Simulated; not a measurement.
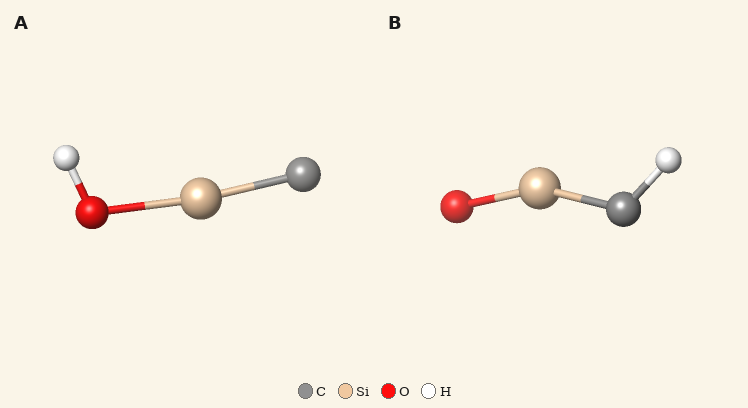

2 stationary structures of one formula. Charge −1, singlet. Geometries: PBE-D4/def2-SVPD. Electronic energies: PBE-D4/def2-SVPD, without zero-point energy. No frequency run is at hand to confirm each as a minimum.

### Rank them by energy, lowest first.

B is lowest; A lies 2.081 eV above it.

Of two timed runs behind this (inputs of 4 atoms), the shorter took 5.5 s of wall time and the longer 7.5 s, on 2 threads of Arm Neoverse V2. The hosts were shared, and the program was a development build.
